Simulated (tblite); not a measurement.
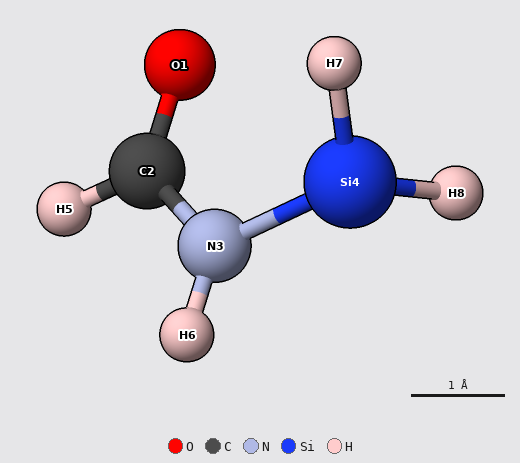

*The structure as given in the input (ball-and-stick view, seen at a tilt; atoms are numbered from 1 in the order of the input).*

Geometry relaxation of CH4NOSi

The run: geometry relaxation of CH4NOSi, multiplicity 2, SMILES O=CN[SiH2]. Method and program: GFN2-xTB geometry optimisation, gas phase (tblite 0.8.0).

It belongs to a series of runs on one base structure; here: X = H replaced by NHCHO.

Input
```
{"job": {"kind": "relax", "xc": "GFN2-xTB", "basis": "xTB"}, "charge": 0, "multiplicity": 2}
O      0.909300     1.533700     0.290000
C      1.224400     0.344900     0.049400
N      0.271800    -0.692500    -0.165800
Si    -1.450700    -0.248700    -0.130800
H      2.286300     0.088900     0.041100
H      0.540700    -1.688200    -0.365100
H     -1.815700     0.846300    -0.989500
H     -1.957200    -0.175000     1.246100
```

The first line tells a small driver script what to run in tblite; the rest is the geometry in Å.

Machine: 1 CPU thread, shared host.

Command:
```bash
OMP_NUM_THREADS=1 python <driver script> task.json out
```

Log
```
step      E/eV     max force
  0    -349.57551    3.621
  1    -349.72363    3.340
  2    -349.82440    1.019
  3    -349.86994    0.497
  4    -349.89144    0.531
  5    -349.90230    0.342
  6    -349.91234    0.296
  7    -349.91794    0.281
  8    -349.92250    0.267
  9    -349.92489    0.160
 10    -349.92616    0.100
 11    -349.92696    0.094
 12    -349.92786    0.105
 13    -349.92880    0.135
 14    -349.92982    0.130
 15    -349.93087    0.092
 16    -349.93184    0.121
 17    -349.93262    0.127
 18    -349.93332    0.114
 19    -349.93402    0.105
 20    -349.93483    0.110
 21    -349.93577    0.116
 22    -349.93672    0.103
 23    -349.93757    0.087
 24    -349.93833    0.086
 25    -349.93888    0.078
 26    -349.93917    0.051
 27    -349.93935    0.059
 28    -349.93960    0.074
 29    -349.94000    0.081
 30    -349.94050    0.086
 31    -349.94090    0.062
 32    -349.94108    0.040
 33    -349.94119    0.042
 34    -349.94141    0.059
 35    -349.94184    0.079
 36    -349.94263    0.108
 37    -349.94368    0.140
 38    -349.94461    0.124
 39    -349.94522    0.067
 40    -349.94546    0.045
 41    -349.94557    0.025
 42    -349.94563    0.027
 43    -349.94568    0.028
 44    -349.94574    0.032
 45    -349.94581    0.034
 46    -349.94585    0.014
 47    -349.94586    0.006
```

Trajectory as extended XYZ (Å, eV, eV/Å), 13 of the 48 frames kept, from step=0 to step=47
```
8
Properties=species:S:1:pos:R:3:forces:R:3 step=0 energy=-349.57551
O     0.9093    1.5337    0.2900    0.2760  -3.5250  -0.7820
C     1.2244    0.3449    0.0494   -2.2180   1.2310   0.4520
N     0.2718   -0.6925   -0.1658    1.3090   1.1670   0.2010
Si   -1.4507   -0.2487   -0.1308    0.3410  -0.2210   0.3880
H     2.2863    0.0889    0.0411   -0.0610  -0.4900  -0.1990
H     0.5407   -1.6882   -0.3651    0.1040   1.7060   0.3480
H    -1.8157    0.8463   -0.9895    0.0610   0.1720  -0.1710
H    -1.9572   -0.1750    1.2461    0.1870  -0.0390  -0.2360
8
Properties=species:S:1:pos:R:3:forces:R:3 step=4 energy=-349.89144
O     0.8712    1.4621    0.2723   -0.0940  -0.0180   0.0300
C     1.1976    0.3192    0.0563   -0.2610   0.4570   0.0700
N     0.2866   -0.6451   -0.1582   -0.0790  -0.1170   0.0090
Si   -1.4268   -0.2499   -0.1200   -0.1830   0.1990  -0.0250
H     2.2614    0.0454    0.0258    0.0410  -0.3820  -0.0930
H     0.5671   -1.5912   -0.3448    0.3320  -0.0730  -0.0030
H    -1.8051    0.8463   -0.9934    0.1230  -0.0430  -0.0190
H    -1.9429   -0.1775    1.2373    0.1210  -0.0230   0.0310
8
Properties=species:S:1:pos:R:3:forces:R:3 step=8 energy=-349.92250
O     0.8462    1.4714    0.2792    0.0820  -0.0250   0.0220
C     1.1737    0.3330    0.0590    0.0020  -0.1170  -0.0210
N     0.2773   -0.6475   -0.1542   -0.0430  -0.0540  -0.0030
Si   -1.4380   -0.2352   -0.1190    0.0410  -0.0820  -0.0300
H     2.2345   -0.0068    0.0102   -0.2120   0.1620   0.0100
H     0.6219   -1.5765   -0.3400    0.0080   0.0330   0.0060
H    -1.7851    0.8511   -1.0063    0.0660   0.0630  -0.0630
H    -1.9214   -0.1802    1.2464    0.0550   0.0200   0.0790
8
Properties=species:S:1:pos:R:3:forces:R:3 step=12 energy=-349.92786
O     0.8483    1.4692    0.2840   -0.0980   0.0290   0.0250
C     1.1614    0.3283    0.0587   -0.0240   0.0200   0.0090
N     0.2693   -0.6543   -0.1538    0.0130  -0.0020  -0.0040
Si   -1.4420   -0.2395   -0.1222   -0.0580  -0.0020   0.0110
H     2.2140    0.0012    0.0073    0.0870  -0.0180  -0.0170
H     0.6325   -1.5747   -0.3395   -0.0430  -0.0360  -0.0120
H    -1.7682    0.8564   -1.0139    0.0680  -0.0150   0.0080
H    -1.9062   -0.1771    1.2548    0.0550   0.0240  -0.0190
8
Properties=species:S:1:pos:R:3:forces:R:3 step=16 energy=-349.93184
O     0.8211    1.4639    0.2950   -0.0500  -0.0340   0.0140
C     1.1470    0.3274    0.0610    0.0230   0.0110  -0.0130
N     0.2610   -0.6605   -0.1550    0.0510  -0.0140  -0.0120
Si   -1.4537   -0.2473   -0.1251    0.1200   0.0130   0.0100
H     2.2089    0.0126    0.0000   -0.0810   0.0150   0.0030
H     0.6269   -1.5794   -0.3421   -0.0240  -0.0310  -0.0170
H    -1.7283    0.8576   -1.0200   -0.0090   0.0130  -0.0240
H    -1.8739   -0.1649    1.2615   -0.0300   0.0260   0.0390
8
Properties=species:S:1:pos:R:3:forces:R:3 step=20 energy=-349.93483
O     0.7895    1.4548    0.3060   -0.0150  -0.0230   0.0030
C     1.1389    0.3274    0.0604   -0.0340  -0.0450   0.0120
N     0.2669   -0.6695   -0.1594   -0.0250  -0.0400  -0.0120
Si   -1.4394   -0.2434   -0.1208   -0.0600   0.0820   0.0430
H     2.1981    0.0247   -0.0041    0.0760   0.0370   0.0000
H     0.6185   -1.5925   -0.3491    0.0760  -0.0140  -0.0190
H    -1.7044    0.8577   -1.0267   -0.0150  -0.0230   0.0070
H    -1.8590   -0.1497    1.2691   -0.0020   0.0250  -0.0340
8
Properties=species:S:1:pos:R:3:forces:R:3 step=24 energy=-349.93833
O     0.7387    1.4298    0.3234   -0.0180  -0.0380   0.0100
C     1.1209    0.3147    0.0623    0.0460   0.0030   0.0010
N     0.2677   -0.6931   -0.1677    0.0260   0.0000   0.0220
Si   -1.4304   -0.2219   -0.1074   -0.0030  -0.0740  -0.0440
H     2.1919    0.0528   -0.0107   -0.0030  -0.0030   0.0050
H     0.6302   -1.6112   -0.3642    0.0140   0.0160  -0.0220
H    -1.6729    0.8568   -1.0394   -0.0440   0.0450  -0.0330
H    -1.8370   -0.1185    1.2792   -0.0160   0.0520   0.0630
8
Properties=species:S:1:pos:R:3:forces:R:3 step=27 energy=-349.93935
O     0.7289    1.4219    0.3271    0.0140   0.0080   0.0180
C     1.1220    0.3110    0.0630   -0.0160   0.0060   0.0080
N     0.2712   -0.6980   -0.1674   -0.0060  -0.0050   0.0090
Si   -1.4293   -0.2215   -0.1070    0.0150  -0.0110  -0.0030
H     2.1949    0.0579   -0.0106   -0.0150  -0.0080   0.0030
H     0.6354   -1.6140   -0.3703    0.0010   0.0040  -0.0220
H    -1.6764    0.8590   -1.0431   -0.0180  -0.0320   0.0250
H    -1.8376   -0.1070    1.2838    0.0240   0.0370  -0.0390
8
Properties=species:S:1:pos:R:3:forces:R:3 step=31 energy=-349.94090
O     0.7112    1.4098    0.3443    0.0060   0.0310   0.0140
C     1.1162    0.3063    0.0684   -0.0080  -0.0160   0.0230
N     0.2751   -0.7096   -0.1640    0.0010   0.0120  -0.0330
Si   -1.4227   -0.2280   -0.1082   -0.0460   0.0230   0.0350
H     2.1900    0.0653   -0.0104    0.0240  -0.0100   0.0020
H     0.6443   -1.6176   -0.3915    0.0020  -0.0020  -0.0100
H    -1.6826    0.8508   -1.0429    0.0010  -0.0380  -0.0160
H    -1.8225   -0.0675    1.2798    0.0180   0.0000  -0.0140
8
Properties=species:S:1:pos:R:3:forces:R:3 step=35 energy=-349.94184
O     0.7114    1.4092    0.3554    0.0190  -0.0650   0.0160
C     1.1139    0.3047    0.0760    0.0220   0.0400  -0.0430
N     0.2733   -0.7085   -0.1715   -0.0140   0.0150  -0.0040
Si   -1.4285   -0.2303   -0.1047    0.0700  -0.0230  -0.0280
H     2.1899    0.0630   -0.0079   -0.0410   0.0030   0.0320
H     0.6478   -1.6145   -0.4026   -0.0300   0.0310   0.0000
H    -1.6871    0.8369   -1.0502   -0.0140  -0.0070  -0.0420
H    -1.8117   -0.0511    1.2809   -0.0130   0.0060   0.0700
8
Properties=species:S:1:pos:R:3:forces:R:3 step=39 energy=-349.94522
O     0.7131    1.3933    0.4126    0.0010  -0.0170   0.0180
C     1.1158    0.3003    0.0942   -0.0090   0.0250  -0.0620
N     0.2748   -0.6968   -0.2094   -0.0100  -0.0150   0.0460
Si   -1.4261   -0.2369   -0.0862   -0.0220   0.0350   0.0030
H     2.1895    0.0559    0.0178    0.0180  -0.0030   0.0270
H     0.6458   -1.5987   -0.4583   -0.0030   0.0060  -0.0100
H    -1.7265    0.7641   -1.0936   -0.0030  -0.0160  -0.0020
H    -1.7773    0.0281    1.2983    0.0270  -0.0160  -0.0200
8
Properties=species:S:1:pos:R:3:forces:R:3 step=43 energy=-349.94568
O     0.7114    1.3902    0.4208   -0.0040   0.0090  -0.0130
C     1.1146    0.3004    0.0924    0.0080  -0.0110   0.0250
N     0.2734   -0.6972   -0.2087   -0.0010  -0.0020   0.0100
Si   -1.4278   -0.2351   -0.0842    0.0180   0.0010  -0.0110
H     2.1895    0.0557    0.0225   -0.0090   0.0020  -0.0030
H     0.6454   -1.5960   -0.4666   -0.0100   0.0020  -0.0090
H    -1.7295    0.7550   -1.1004   -0.0090   0.0040  -0.0120
H    -1.7679    0.0365    1.2996    0.0070  -0.0050   0.0130
8
Properties=species:S:1:pos:R:3:forces:R:3 step=47 energy=-349.94586
O     0.7123    1.3907    0.4218   -0.0010  -0.0010  -0.0030
C     1.1152    0.2998    0.0962    0.0000   0.0020  -0.0030
N     0.2732   -0.6968   -0.2057    0.0000   0.0000  -0.0020
Si   -1.4271   -0.2332   -0.0843    0.0010  -0.0010  -0.0020
H     2.1896    0.0546    0.0253   -0.0010   0.0000   0.0060
H     0.6428   -1.5939   -0.4728    0.0010  -0.0010   0.0000
H    -1.7350    0.7501   -1.1061   -0.0010   0.0020   0.0010
H    -1.7618    0.0381    1.3010    0.0010   0.0000   0.0030
```

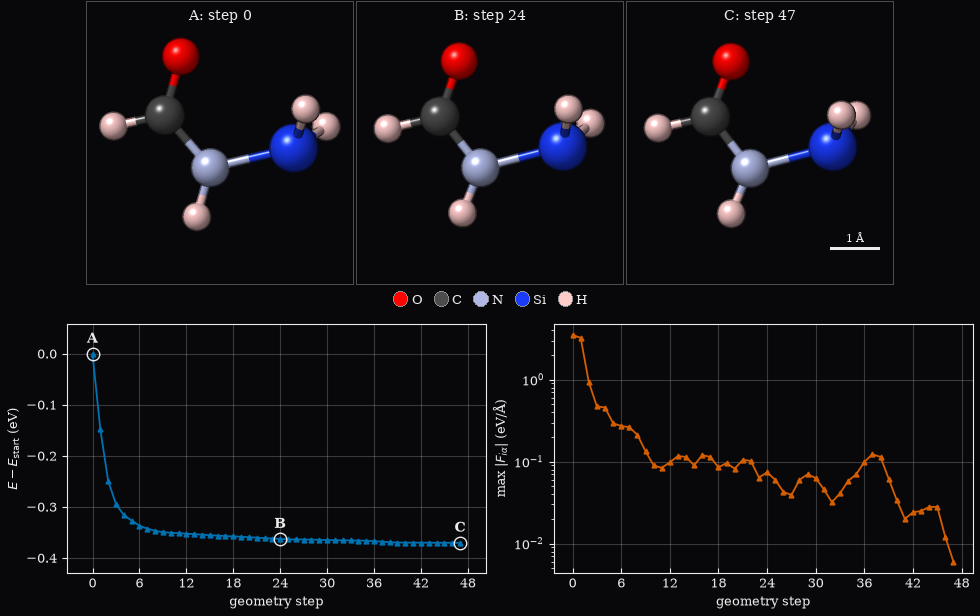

*Frames of the relaxation (ball-and-stick view, seen at a tilt) above the curves, on which the letters mark them (steps are counted from 0).*

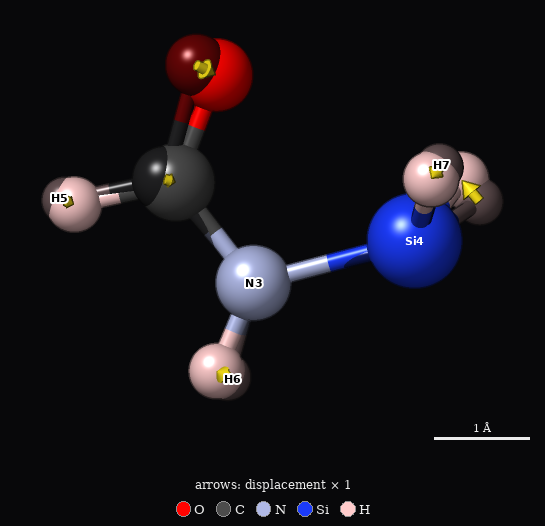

*Start (faint) and end (solid) with the displacements as yellow arrows, at true length (ball-and-stick view, seen at a tilt). The two geometries are laid on each other by the best rigid fit.*

After 47 geometry steps the energy has fallen by 0.370 eV. The largest force component goes from 3.5 to 0.006 eV/Å. The largest move after the best rigid fit is that of H8, 0.30 Å. By element the largest moves are H 0.30 Å, O 0.27 Å, C 0.13 Å, Si 0.06 Å, N 0.04 Å. Among the contacts that change: C2–N3 1.425 → 1.339 Å, O1–C2 1.253 → 1.208 Å, N3–H6 1.050 → 1.006 Å, Si4–H8 1.469 → 1.451 Å. Among the angles that change: Si4–N3–H6 119.2° → 127.3°, N3–Si4–H7 115.1° → 109.5°, O1–C2–H5 117.9° → 122.9°. (Atoms are counted from 1 in the order of the input.)

Results in brief

| quantity | value |
| --- | --- |
| outcome | converged |
| total energy | −349.9459 eV |
| peak memory | 0.18 GiB |

The GFN2-xTB geometry optimisation behind this (8 atoms in its input) took 0.12 s (wall time) on one thread of Arm Neoverse V2. The machine was shared, so the time is rough.
